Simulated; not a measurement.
## Single-point calculation of EuFe2As2

- system: EuFe2As2 (I4/mmm, 5 atoms in the cell)
- method: DFT PBE, scalar-relativistic, plane waves, PAW, spin-polarised

The structure was built on a prototype by a generator; it need not be a known phase. Figures and captions count atoms from 1; the log counts them from 0 in places.

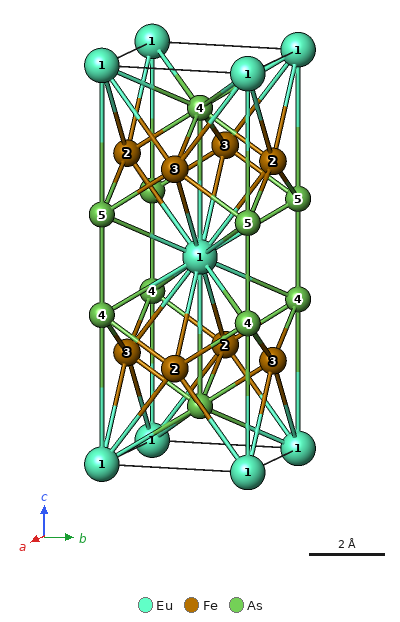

The input geometry (ball-and-stick view of the cell 2 times as large as that of the calculation, set on its symmetry axes, seen slightly off an axis; atoms are numbered from 1 in the order of the input). An atom can appear more than once, as a periodic image.

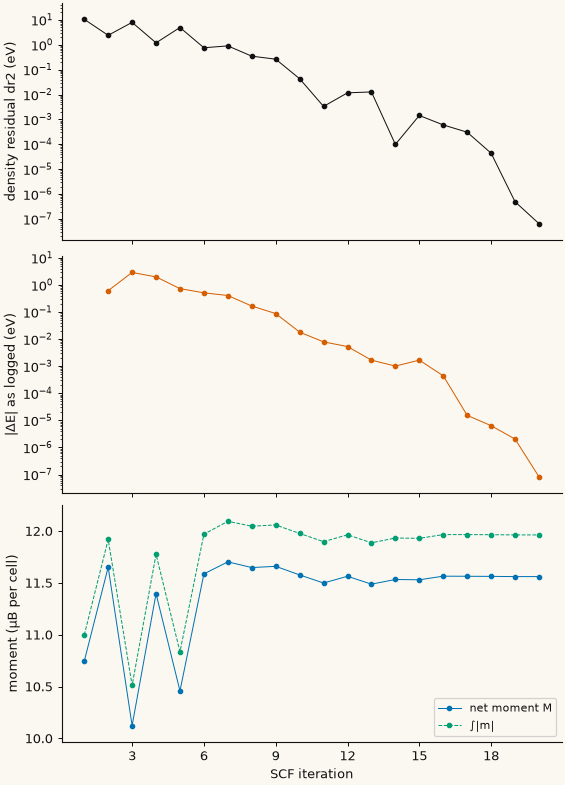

Convergence of the self-consistent field: density residual dr2, size of the energy change and magnetic moment against the SCF iteration. The residual falls unevenly and jumps up by a factor of two or more 4 times on the way down. The net moment goes from 10.7 to 11.6 μB per cell.

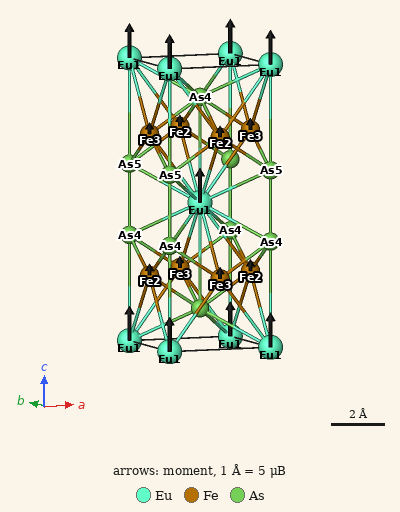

Magnetic moments of the sites as black arrows (ball-and-stick view of the cell 2 times as large as that of the calculation, set on its symmetry axes, seen slightly off an axis; atoms are numbered from 1 in the order of the input); small moments hardly show. The run is collinear, so the axis drawn is arbitrary. Site moments: Eu1 (6.73 μB); Fe2, Fe3 (2.33 μB). They are counted near the atoms and needn't add up to the moment of the cell.

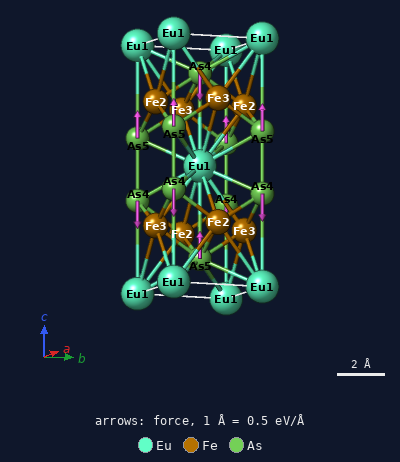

Forces on the atoms as pink arrows (ball-and-stick view of the cell 2 times as large as that of the calculation, set on its symmetry axes, seen at an oblique angle; atoms are numbered from 1 in the order of the input). The largest act on As4, As5 (0.62 eV/Å). The geometry is not a stationary point of this energy.

The input that produced these results follows, with the program's output.

Input file:
```yaml
crystal:
  lattice:
    - [-2.07381208, 2.07381208, 5.43092373]
    - [2.07381208, -2.07381208, 5.43092373]
    - [2.07381208, 2.07381208, -5.43092373]
  atoms:
    - { symbol: Eu, position: [0.0, 0.0, 0.0], spin: 7.0 }
    - { symbol: Fe, position: [0.75, 0.25, 0.5], spin: 2.5 }
    - { symbol: Fe, position: [0.25, 0.75, 0.5], spin: 2.5 }
    - { symbol: As, position: [0.374, 0.374, 0.0] }
    - { symbol: As, position: [0.626, 0.626, 0.0] }
basis:
  ecutwfc: 420
kpoints:
  mp_grid: { grid: [6, 6, 6] }
hamiltonian:
  xc: pbe
scf:
  occupations: { method: gaussian, width: 0.1 }
  lower_state_search: "off"
output:
  forces: true
  stress: true
  eigenvalues: true
  populations: true
  hubbard: { sites: [{ species: Eu, l: f }] }
magnetization:
  spin_polarized: true
```

Run as:
```bash
dft run input.yaml --threads 8 --pin off --max-ram 14336MiB --backend cpu --events-out ev --progress --plain --runs-dir out
```

Output:
```
basis.fft_grid_basis auto: the FFT boxes are laid along the combinations [[1, 0, 1], [0, 1, 1], [0, 0, 1]] of the cell's own vectors, 4.148, 4.148 and 6.172 Å long. The dense box has 30×30×45 points. Along the cell's own vectors, as sized, it would have 45×45×45, 2.25 times as many. Of the 16 symmetry operations that the crystal satisfies within crystal.symmetry.tolerance (time reversal apart; of a slab, those that keep its plane) the dense box along the cell's own vectors carries 16, and the one as laid loses 12 of those. basis.fft_grid_basis: typed keeps the cell's own vectors: state it where this run's energies or levels are differenced outside the engine with another run's, or held beside a run that keeps those vectors.
Eu: projections on atomic orbitals take those of the free atom [Kr 4d10] 4f7 5s2 5p6 5d0 6s2, of charge +0.00 (hamiltonian.pseudopotentials.projection_atoms); the dataset's partial waves leave at most 1.0e-3 of an orbital's norm unspanned inside its sphere
Engine: dft, aarch64-unknown-linux-gnu
Pseudopotentials: kind: paw
Pseudopotential: Eu, paw, valence charge 17, recommended cutoff 420 eV (normal), Eu.paw
Pseudopotential: Fe, paw, valence charge 16, recommended cutoff 420 eV (normal), Fe.paw
Pseudopotential: As, paw, valence charge 15, recommended cutoff 420 eV (normal), As.paw
Functional definition: PBE
  parameter kappa = 0.804
  parameter beta = 0.06672455060314922
  exchange = pbe_x(kappa = kappa, mu = beta*pi^2/3)
  correlation = pbe_c(beta = beta)
Crystal: 5 atoms, lattice volume = 93.427 Å³
Basis set: ecut = 420 eV, 1799 PW (Γ), FFT grids on a1+a3, a2+a3, a3, exchange–correlation on 60×60×90 points (8 copies of the dense FFT grid, shifted against one another)
Bands: 55, of which v1, the nominal top of the filled ones, is band 40 counted from 1 (39 counted from 0)
Symmetry: 16 space group operations
Space group: I4/mmm (ITA 139), of the structure as read, at distance tolerance 4.5e-5 Å
Magnetic group: BNS 139.531 (UNI 1191), of the structure as read, at distance tolerance 4.5e-5 Å
k-points: 30 of 216
Non-local potential: Eu, projectors of the file, l = 0: 3, l = 1: 2, l = 2: 2, l = 3: 3
Non-local potential: Fe, projectors of the file, l = 0: 3, l = 1: 2, l = 2: 3, l = 3: 1
Non-local potential: As, projectors of the file, l = 0: 2, l = 1: 2, l = 2: 3, l = 3: 1
PAW form: soft (Blöchl's): semilocal exchange-correlation on the pseudo side does not see the compensation charge
PAW one-centre angular grid: Eu, 590 points (default); XC on 64 Gauss nodes
PAW one-centre angular grid: Fe, 590 points (default); XC on 64 Gauss nodes
PAW one-centre angular grid: As, 590 points (default); XC on 64 Gauss nodes
Initial density: superposition of atomic densities (chi_scale 0.1, normalization cell)
Starting moments: Σ|m| = 12 μB on 3 of 5 sites
Initial wavefunctions: pseudopotential atomic-orbital guess
Functional: x = pbe(κ = 0.804, μ = 0.2195149727645171), c = pbe(β = 0.06672455060314922)
SCF iter   1: F=—  HF=-27440.554838 eV  |F-HF|=—  |Δ(HF+E_count)|=         —  Δρ=1.92e-1 (↑1.92e-1 ↓1.72e-1)  dr2=1.05e1  dr2_m=2.68e1  M=10.744 μB ∫|m|=10.997 μB  β_m=0.30  ethr=3.10e-3  ⟨swp⟩=6.1  Hψ=10961  notcnv=0  defer=10
preconditioner: auto → Kerker (q_TF=auto, 2.653 Å⁻¹)  [metal: Δε(μ)=0.004 eV  Ē_g=8.884 eV  σ=0.100 eV  W_gap=0.02  n_scr=32 (ndim 8)  ℏωp=24.6 eV  f_vac=0.000  D(μ)=7.06/eV (n_scr^D=78)]
spin=Collinear: Kerker preconditioning applied to the charge; magnetization (m = ρ↑ − ρ↓) channel mixes plain (no charge-response kernel on spin).
SCF iter   2: F=—  HF=-27441.169914 eV  |F-HF|=—  |Δ(HF+E_count)|=   6.15e-1  Δρ=1.46e-1 (↑1.46e-1 ↓1.16e-1)  dr2=2.39e0  dr2_m=1.40e1  M=11.652 μB ∫|m|=11.919 μB  β_m=1.00  ethr=3.10e-3  ⟨swp⟩=3.2  Hψ=6321  notcnv=0  defer=265
SCF iter   3: F=—  HF=-27438.282491 eV  |F-HF|=—  |Δ(HF+E_count)|=    2.89e0  Δρ=5.02e-2 (↑5.02e-2 ↓3.33e-2)  dr2=7.92e0  dr2_m=5.44e-1  M=10.123 μB ∫|m|=10.511 μB  β_m=0.30  ethr=3.02e-3  ⟨swp⟩=2.9  Hψ=6903  notcnv=0  defer=231
SCF iter   4: F=—  HF=-27440.261849 eV  |F-HF|=—  |Δ(HF+E_count)|=    1.98e0  Δρ=4.23e-2 (↑4.23e-2 ↓1.75e-2)  dr2=1.19e0  dr2_m=5.57e-1  M=11.396 μB ∫|m|=11.776 μB  β_m=1.00  ethr=3.02e-3  ⟨swp⟩=2.3  Hψ=5077  notcnv=0  defer=231
SCF iter   5: F=—  HF=-27440.991929 eV  |F-HF|=—  |Δ(HF+E_count)|=   7.30e-1  Δρ=6.54e-2 (↑6.54e-2 ↓1.64e-2)  dr2=4.92e0  dr2_m=9.46e-1  M=10.458 μB ∫|m|=10.836 μB  β_m=0.30  ethr=1.51e-3  ⟨swp⟩=3.3  Hψ=7060  notcnv=0  defer=231
SCF iter   6: F=—  HF=-27441.503057 eV  |F-HF|=—  |Δ(HF+E_count)|=   5.11e-1  Δρ=2.85e-2 (↑2.85e-2 ↓1.45e-2)  dr2=7.56e-1  dr2_m=2.83e-1  M=11.587 μB ∫|m|=11.970 μB  β_m=1.00  ethr=1.51e-3  ⟨swp⟩=2.7  Hψ=5915  notcnv=0  defer=214
SCF iter   7: F=—  HF=-27441.910250 eV  |F-HF|=—  |Δ(HF+E_count)|=   4.07e-1  Δρ=2.56e-2 (↑2.56e-2 ↓8.60e-3)  dr2=8.98e-1  dr2_m=1.22e-1  M=11.703 μB ∫|m|=12.094 μB  β_m=1.00  ethr=9.57e-4  ⟨swp⟩=1.8  Hψ=3525  notcnv=0  defer=214
SCF iter   8: F=—  HF=-27442.076664 eV  |F-HF|=—  |Δ(HF+E_count)|=   1.66e-1  Δρ=1.51e-2 (↑1.51e-2 ↓4.18e-3)  dr2=3.47e-1  dr2_m=3.87e-2  M=11.648 μB ∫|m|=12.047 μB  β_m=1.00  ethr=9.57e-4  ⟨swp⟩=2.7  Hψ=4052  notcnv=0  defer=214
SCF iter   9: F=—  HF=-27442.164395 eV  |F-HF|=—  |Δ(HF+E_count)|=   8.77e-2  Δρ=1.30e-2 (↑1.30e-2 ↓4.12e-3)  dr2=2.63e-1  dr2_m=2.93e-2  M=11.660 μB ∫|m|=12.059 μB  β_m=1.00  ethr=4.40e-4  ⟨swp⟩=1.7  Hψ=3803  notcnv=0  defer=214
SCF iter  10: F=—  HF=-27442.182448 eV  |F-HF|=—  |Δ(HF+E_count)|=   1.81e-2  Δρ=5.09e-3 (↑5.09e-3 ↓1.54e-3)  dr2=4.31e-2  dr2_m=4.28e-3  M=11.577 μB ∫|m|=11.977 μB  β_m=0.30  ethr=3.33e-4  ⟨swp⟩=1.9  Hψ=3478  notcnv=0  defer=217
SCF iter  11: F=—  HF=-27442.190341 eV  |F-HF|=—  |Δ(HF+E_count)|=   7.89e-3  Δρ=2.76e-3 (↑2.76e-3 ↓1.64e-3)  dr2=3.33e-3  dr2_m=3.46e-3  M=11.499 μB ∫|m|=11.898 μB  β_m=0.30  ethr=5.45e-5  ⟨swp⟩=2.2  Hψ=3492  notcnv=0  defer=214
Mixer restart at iter 11: flushing history
spin-set hold released at iteration 11 (site moments contracting): the magnetisation degrees of freedom join the quasi-Newton model from the next iteration; the mixer history was flushed
SCF iter  12: F=—  HF=-27442.195658 eV  |F-HF|=—  |Δ(HF+E_count)|=   5.32e-3  Δρ=2.16e-3 (↑2.16e-3 ↓1.39e-3)  dr2=1.17e-2  dr2_m=7.90e-4  M=11.564 μB ∫|m|=11.964 μB  β_m=0.30  ethr=4.22e-6  ⟨swp⟩=2.0  Hψ=4923  notcnv=0  defer=214
SCF iter  13: F=—  HF=-27442.197326 eV  |F-HF|=—  |Δ(HF+E_count)|=   1.67e-3  Δρ=3.61e-3 (↑3.61e-3 ↓1.61e-3)  dr2=1.27e-2  dr2_m=3.92e-3  M=11.488 μB ∫|m|=11.887 μB  β_m=0.08  ethr=4.22e-6  ⟨swp⟩=2.0  Hψ=4753  notcnv=0  defer=215
SCF iter  14: F=—  HF=-27442.198333 eV  |F-HF|=—  |Δ(HF+E_count)|=   1.01e-3  Δρ=6.78e-4 (↑6.78e-4 ↓5.61e-4)  dr2=9.92e-5  dr2_m=2.97e-4  M=11.533 μB ∫|m|=11.933 μB  β_m=0.19  ethr=4.22e-6  ⟨swp⟩=2.0  Hψ=3584  notcnv=0  defer=214
SCF iter  15: F=—  HF=-27442.199998 eV  |F-HF|=—  |Δ(HF+E_count)|=   1.67e-3  Δρ=1.34e-3 (↑1.34e-3 ↓3.13e-4)  dr2=1.44e-3  dr2_m=4.83e-4  M=11.530 μB ∫|m|=11.930 μB  β_m=0.32  ethr=1.26e-7  ⟨swp⟩=2.0  Hψ=5628  notcnv=0  defer=215
SCF iter  16: F=—  HF=-27442.200440 eV  |F-HF|=—  |Δ(HF+E_count)|=   4.42e-4  Δρ=8.00e-4 (↑8.00e-4 ↓2.85e-4)  dr2=6.01e-4  dr2_m=1.80e-4  M=11.565 μB ∫|m|=11.966 μB  β_m=0.33  ethr=1.26e-7  ⟨swp⟩=2.0  Hψ=5571  notcnv=0  defer=215
SCF iter  17: F=—  HF=-27442.200425 eV  |F-HF|=—  |Δ(HF+E_count)|=   1.53e-5  Δρ=5.33e-4 (↑5.33e-4 ↓2.52e-4)  dr2=3.07e-4  dr2_m=8.62e-5  M=11.564 μB ∫|m|=11.966 μB  β_m=0.66  ethr=1.26e-7  ⟨swp⟩=1.6  Hψ=3289  notcnv=0  defer=215
SCF iter  18: F=—  HF=-27442.200418 eV  |F-HF|=—  |Δ(HF+E_count)|=   6.36e-6  Δρ=1.74e-4 (↑1.74e-4 ↓7.44e-5)  dr2=4.40e-5  dr2_m=7.35e-6  M=11.563 μB ∫|m|=11.965 μB  β_m=0.52  ethr=1.26e-7  ⟨swp⟩=1.5  Hψ=3283  notcnv=0  defer=215
SCF iter  19: F=—  HF=-27442.200420 eV  |F-HF|=—  |Δ(HF+E_count)|=   2.04e-6  Δρ=1.37e-5 (↑3.42e-6 ↓1.37e-5)  dr2=4.94e-7  dr2_m=3.88e-8  M=11.561 μB ∫|m|=11.963 μB  β_m=0.60  ethr=5.57e-8  ⟨swp⟩=1.0  Hψ=3085  notcnv=0  defer=215
SCF iter  20: F=-27442.200420 eV  HF=-27442.200420 eV  |F-HF|=3.61e-8  |Δ(HF+E_count)|=   8.27e-8  Δρ=5.68e-6 (↑4.50e-6 ↓5.68e-6)  dr2=6.53e-8  dr2_m=1.02e-8  M=11.561 μB ∫|m|=11.963 μB  ethr=1.27e-10  ⟨swp⟩=9.7  Hψ=15289  notcnv=0
SCF 1 converged in 20 iterations: F = -27442.200420 eV  dr2 = 6.53e-8
  greatest PAW one-centre occupation: 1.003 electrons in one spin orbital (limit 2), on the Fe atom at site 2 (counted from 0), in its partial waves of l = 1
SCF converged after 20 iterations
Magnetization: 11.5613 μB (45.2806 up, 33.7194 down)
Absolute magnetization: 11.9665 μB (∫|ρ↑−ρ↓|, with the PAW one-centre terms)
Spin contamination: 0.1698 ħ² per cell (⟨S²⟩ above its minimum at these occupations)
Per-site moments (μB) at R_I (Å): [(6.727175347878893, 1.3350248347358105), (2.325213636938034, 1.0200310872483984), (2.325213636938034, 1.0200310872483984), (-0.03840136117076768, 1.0200310872483984), (-0.03840136117076761, 1.0200310872483984)]
Free energy (F): -27442.200420 eV
Harris-Foulkes:  -27442.200420 eV  (|F-HF|=3.61e-8)
Internal energy: -27442.171930 eV  (E = F + TS)
E sigma→0 (E₀):  -27442.186175 eV
Entropy (-TS):   -0.028490 eV (-5.698 meV/atom)
Fermi energy:    13.942330 eV
--- Per-component energies (eV) ---
  E_band       = -905.870912
  E_kinetic    = 1259.308683
  E_local      = -10221.147458  (includes V_loc(G=0)·N_el)
  E_nonlocal   = -427.713885
  E_hartree    = 4755.115267
  E_xc         = -571.567541
  E_vxc        = -665.254911  (∫ρ·V_xc dr)
  E_paw        = -12793.944687  (= ΣΔE_a)
  E_vpaw       = -361.311478  (= ΣTr[D̂ρ^β])
  E_aug_tail   = 0.001809  (compensation charges beyond the density's cutoff)
  E_ewald      = -9442.224119
  E_smearing   = -0.028490  (= −TS)
  E_closure    = 0.000000  (closes the sum)
  Σ components = -27442.200420   (vs F -27442.200420, Δ=0.00e0)
--- Forces (eV/Å), atoms counted from 1 ---
  atom   1  Eu     0.00000000    -0.00000000    -0.00000000
  atom   2  Fe     0.00000000     0.00000000    -0.00000000
  atom   3  Fe    -0.00000000     0.00000000     0.00000000
  atom   4  As    -0.00000000     0.00000000    -0.62335872
  atom   5  As     0.00000000     0.00000000     0.62335872
  max |Σ_I F_I| component: 2.22e-16 eV/Å
--- Stress (GPa, compression-positive) ---
       -6.907420      -0.000000       0.000000
       -0.000000      -6.907420      -0.000000
        0.000000      -0.000000      -2.526905
  P = ⅓ Tr σ = -5.4472 GPa (-54.472 kbar)
--- Band table (eV; the first three rows and the last of 60) ---
  k-point 0 ↑: bands = ["-74.3048", "-74.2983", "-40.4389", "-40.4389", "-40.3995", "-40.3995", "-40.2875", "-40.2792", "-27.3598", "-21.9559", "-21.9319", "-21.9319", "-21.9187", "-21.9187", "-21.9132", "-21.8653", "-21.8650", "-21.8567", "-21.8545", "-6.1010", "-6.1010", "-6.0873", "1.0409", "3.4998", "7.6640", "9.8173", "9.8173", "10.3976", "10.7005", "10.8234", "10.8234", "11.9638", "11.9656", "12.2017", "12.3151", "12.3151", "12.7766", "13.3245", "13.3245", "13.5764", "13.5873", "13.6027", "13.6183", "13.6278", "13.6278", "14.6641", "14.6641", "15.6586", "17.1131", "17.2125", "17.6363", "17.9051", "18.5114", "19.0061", "19.0061"]
  k-point 1 ↑: bands = ["-74.3040", "-74.2991", "-40.4401", "-40.4282", "-40.4105", "-40.3986", "-40.2864", "-40.2802", "-27.3572", "-21.9558", "-21.9323", "-21.9320", "-21.9190", "-21.9187", "-21.9130", "-21.8652", "-21.8646", "-21.8567", "-21.8547", "-6.1515", "-6.1350", "-6.0750", "1.3635", "3.4602", "7.9787", "9.2375", "9.8858", "10.0267", "10.5547", "10.8586", "10.9638", "11.8188", "11.8304", "11.9944", "12.0286", "12.1238", "12.9218", "13.0560", "13.2104", "13.4997", "13.5934", "13.6062", "13.6141", "13.6176", "13.6381", "13.7886", "16.0036", "16.3562", "16.5981", "17.4148", "17.8437", "18.8092", "18.8908", "19.2545", "19.9731"]
  k-point 2 ↑: bands = ["-74.3023", "-74.3007", "-40.4424", "-40.4326", "-40.4066", "-40.3968", "-40.2843", "-40.2822", "-27.3521", "-21.9557", "-21.9331", "-21.9322", "-21.9196", "-21.9185", "-21.9128", "-21.8648", "-21.8637", "-21.8564", "-21.8551", "-6.2201", "-6.2025", "-6.0528", "1.8759", "3.4529", "8.0488", "8.8530", "9.3933", "10.0584", "10.6669", "11.0201", "11.2220", "11.4571", "11.5898", "11.7202", "11.7622", "11.8701", "12.4531", "13.1465", "13.2199", "13.5309", "13.5499", "13.5673", "13.5726", "13.5922", "13.6053", "13.6369", "15.1204", "16.4409", "17.0220", "17.5724", "17.9749", "18.3278", "18.8389", "21.5415", "21.5719"]
  k-point 29 ↓: bands = ["-71.6561", "-71.6488", "-37.8078", "-37.8078", "-37.7878", "-37.7782", "-37.7622", "-37.7622", "-24.3294", "-21.9662", "-21.9379", "-21.9379", "-21.9240", "-21.9240", "-21.9230", "-21.8710", "-21.8684", "-21.8648", "-21.8641", "-3.9315", "-3.8244", "-3.8244", "1.8298", "2.3786", "9.3287", "10.9566", "10.9566", "11.0333", "11.0333", "11.2305", "12.5093", "12.7360", "13.4843", "14.5728", "14.6292", "14.6292", "14.7909", "15.1427", "15.7130", "16.7949", "16.7949", "16.9052", "17.5395", "17.7749", "17.7749", "17.9794", "18.0959", "18.3075", "18.3993", "18.3993", "18.5256", "19.0925", "19.0925", "19.6412", "19.9092"]
--- Löwdin populations: 5 sites ---
  site symbol       q [e]    m [muB]
     0     Eu     17.1263     6.9199
     1     Fe     15.4450     2.3838
     2     Fe     15.4450     2.3838
     3     As     15.2691    -0.0390
     4     As     15.2691    -0.0390
  spilling = 0.005639 (of n_electrons = 79.000000)
--- Occupation matrices: 1 shell (Löwdin-built; ε = 2.00e-2, provisional) ---
  Eu0 f_4F: site group D4h (4/mmm)
  Eu0 f_4F up     Tr n = 6.7654  λ = 0.891 0.971 0.971 0.976 0.976 0.990 0.990  [xyz 1.00 B1u(1.00) | 6× z3 0.17 Eu(0.67)]
  Eu0 f_4F dn     Tr n = 0.0369  λ = 0.004 0.004 0.004 0.004 0.005 0.006 0.009  [7× z3 0.14 Eu(0.57)]
  Tr n, λ and their labels are of the run-group-symmetrised matrices; stabiliser: 16 of 32 elements of G0×{1,Θ} (closed), max defect 4.0e-15 at τ = 4.2e-3
```

File populations.tsv:
```
# site	symbol	l	j	q_up	q_dn
# orbitals = lowdin
# n_electrons = 79.000000
# spilling = 0.005639
# projection_atom_Eu: [Kr 4d10] 4f7 5s2 5p6 5d0 6s2
0	Eu	0_5S	-	0.981470	0.984450
0	Eu	0_6S	-	0.231006	0.242896
0	Eu	1_5P	-	2.993511	2.988557
0	Eu	2_5D	-	1.051703	0.850403
0	Eu	3_4F	-	6.765417	0.036880
1	Fe	0_3S	-	0.990560	0.990922
1	Fe	0_4S	-	0.274275	0.249662
1	Fe	1_3P	-	2.997501	2.997021
1	Fe	2_3D	-	4.652061	2.293018
2	Fe	0_3S	-	0.990560	0.990922
2	Fe	0_4S	-	0.274275	0.249662
2	Fe	1_3P	-	2.997501	2.997021
2	Fe	2_3D	-	4.652061	2.293018
3	As	0_4S	-	0.803050	0.787780
3	As	1_4P	-	1.812761	1.867287
3	As	2_3D	-	4.999255	4.998953
4	As	0_4S	-	0.803050	0.787780
4	As	1_4P	-	1.812761	1.867287
4	As	2_3D	-	4.999255	4.998953
```

Summary:

| quantity | value |
| --- | --- |
| outcome | converged |
| space group (tolerance 0.01 Å) | I4/mmm (139) |
| electrons treated | 79 |
| free energy | −27442.2004 eV |
| Fermi energy | 13.942 eV |
| gap on the k-point mesh | none (metallic) |
| net moment of the cell | 11.56 μB |
| integrated absolute moment | 11.97 μB |
| pressure | −5.45 GPa |
| largest force (length of the vector) | 0.623 eV/Å |
| hardware | 8 threads of Arm Neoverse V2, 24 GiB of memory available, shared host |
| wall time | 6 s (CPU time 43 s) |
| peak memory | 0.7 GiB |

The electronic state found may not be the lowest one.
